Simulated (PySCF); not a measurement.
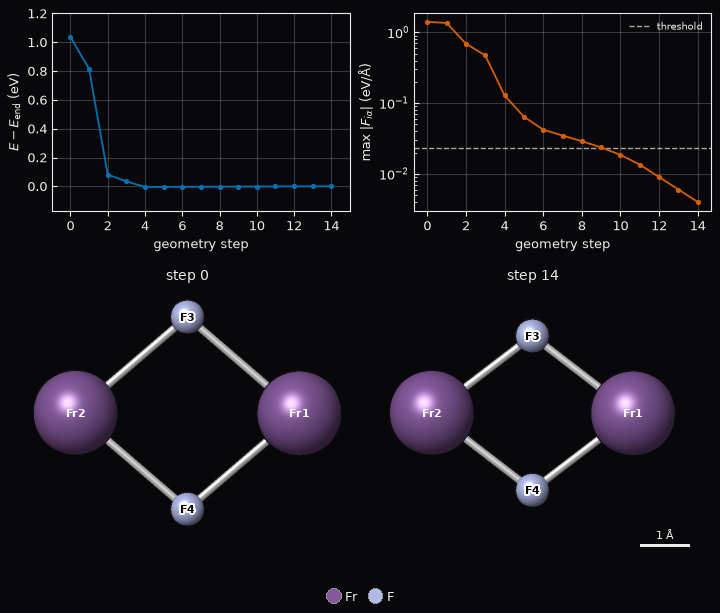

First and last geometry of a relaxation of Fr2F2, with the history of the run. The picture is a ball-and-stick view, seen at a tilt.

These are results of RKS r2SCAN, Fr CRENBL with ECP78, F def2-SVP; non-relativistic Hamiltonian with scalar-relativistic core potentials; density fitting (PySCF), not measurements.

Input file:
```
mol = gto.M(atom='''
Fr     0.00000     0.00000     2.32560
Fr    -0.00000    -0.00000    -2.32560
F      1.98880    -0.00000    -0.00000
F     -1.98880     0.00000     0.00000''',
    basis={'Fr': 'CRENBL', 'F': 'def2-SVP'},
    ecp={'Fr': 'CRENBL'},
    charge=0, spin=0)
mf = dft.RKS(mol, xc='R2SCAN')
mf.grids.atom_grid = (50, 194)  # f atoms: at least (60, 302), unpruned
mf = mf.density_fit()  # Fr AutoAux, F def2-universal-JKFIT
mf.conv_tol = 1e-08; mf.max_cycle = 55
mf.kernel(dm0)
# quasi-Newton relaxation in Cartesian coordinates to a largest gradient under 0.00045 Eh/bohr, steps kept in the point group
```

Run as
```bash
OMP_NUM_THREADS=2 python run.py
```

### What do the curves and the structures tell?

It converged. The energy falls by 1.037 eV in 14 geometry steps. Largest force component: 1.4 eV/Å at the start, 0.004 eV/Å at the end. The largest moves after the best rigid fit, 0.39 Å, are those of F3 and F4. Largest moves by element: F 0.39 Å, Fr 0.23 Å. Some distances before and after: Fr1–F3 3.060 → 2.630 Å. Bond angles that change, for instance: F3–Fr1–F4 81.1° → 74.7°, Fr1–F3–Fr2 98.9° → 105.3°.

Run time: the PySCF run behind this (4 atoms in its input) took 1.7 min of wall time on 2 threads of Arm Neoverse V1. The host was shared with other jobs.
